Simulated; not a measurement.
## Electronic structure of SnSe₂ in real space

```yaml
crystal:
  lattice:
    - [3.84924, 0.00000, 0.00000]
    - [-1.92462, 3.33354, 0.00000]
    - [0.00000, 0.00000, 6.21976]
  atoms:
    - { symbol: Sn, position: [0.00000, 0.00000, 0.00000] }
    - { symbol: Se, position: [0.33333, 0.66667, 0.25663] }
    - { symbol: Se, position: [0.66667, 0.33333, 0.74337] }
```

Space group P-3m1; a generated structure, not necessarily the stable one; changed on purpose from its base cell (volume × 0.88, shape and atoms relaxed).

The calculation used DFT PBE, scalar-relativistic, plane waves, PAW.

The density is the valence pseudo-density of a PAW calculation; it isn't the true density close to the nuclei.

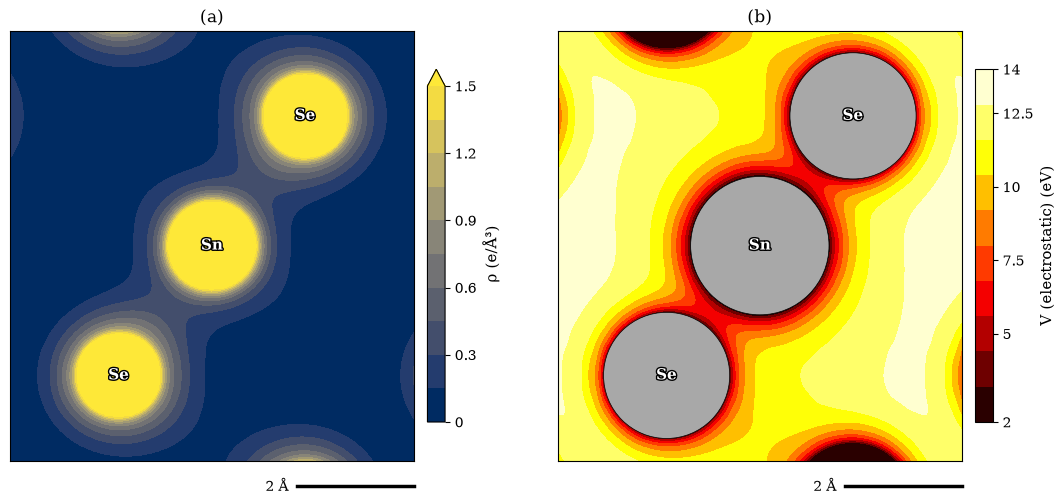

Figure 1. (a) valence charge density (pseudo); (b) electrostatic potential (local pseudopotential plus Hartree) felt by an electron on the (110) plane of the conventional cell. Grey discs cover the atomic cores in the potential map.

### What does the map show?

Atoms in the plane: Sn and Se.
Sn–Se (2.74 Å): ρ is about 0.38 e/Å³ halfway.
Between the atoms the lowest density in this plane is 0.008 e/Å³.
Outside the cores the potential energy rises away from the atoms and is highest about 2.5 Å from the nearest atoms; its zero is arbitrary.

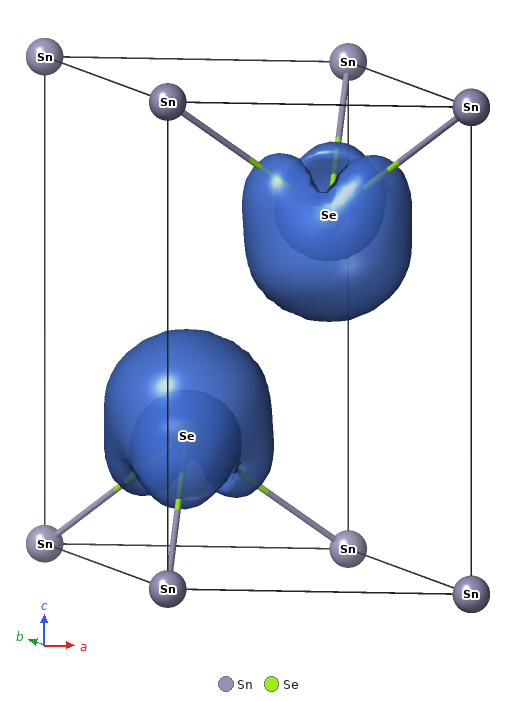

Figure 2. Isosurface of the electron localisation function at 0.75 (blue), seen slightly off an axis. Core shells and regions of very low density are left out. Sticks mark near contacts.

### What do the ELF domains correspond to?

At this value the surface marks out two regions wrapped around Se (the valence shell of each), counted in one cell of 3 atoms. Any copies at cell faces, edges or corners count once. Along the contacts the grid gives the following. Sn–Se (2.74 Å): the ELF is about 0.60 at the midpoint.

### Metal or insulator at this level of theory?

It is gapped, with a Kohn–Sham gap of 0.66 eV on the k-point mesh, an upper bound to the gap of this method.

The PBE fixed-volume relaxation behind this (3 atoms in its input) took 15 s of wall time on one thread of AMD EPYC 9R45 (Zen 5), with a peak memory of 0.51 GiB. The command was `dft run input.yaml --threads 1 --pin off --max-ram 2560MiB --backend cpu --events-out ev --progress --plain --runs-dir out`. The host was shared, so the time is rough. The program was a development build.
